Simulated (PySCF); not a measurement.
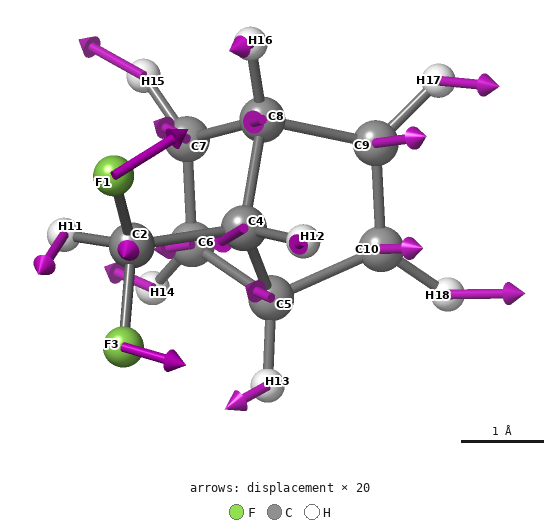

This is a relaxation of C₈H₈F₂. The starting structure is drawn; purple arrows show the displacements, magnified 20 times. The two geometries are superimposed by the best rigid fit.

The picture is a ball-and-stick view, seen from a free direction.

The start comes from GFN2-xTB. Its atoms were then displaced at random by about 0.01 Å.

Theory: PBE0-D3(BJ)/def2-SVP geometry optimisation, gas phase in PySCF. 

**What happened in the run?**

The energy falls by 3.11 kcal/mol in 9 geometry steps. The largest moves after the best rigid fit, 0.058 Å, are those of F1 and H15. By element the largest moves are F 0.058 Å, H 0.058 Å, C 0.049 Å. Among the contacts that change: C4–C5 1.580 → 1.550 Å, C4–H12 1.073 → 1.101 Å, C5–C10 1.509 → 1.534 Å, C7–H15 1.067 → 1.090 Å. Among the angles between lasting bonds that change: C7–C8–C9 104.0° → 107.0°, C2–C4–H12 109.5° → 106.7°, C6–C5–C10 104.5° → 107.0°. The run took 2.8 min on 1 thread of Arm Neoverse V1 (shared host).
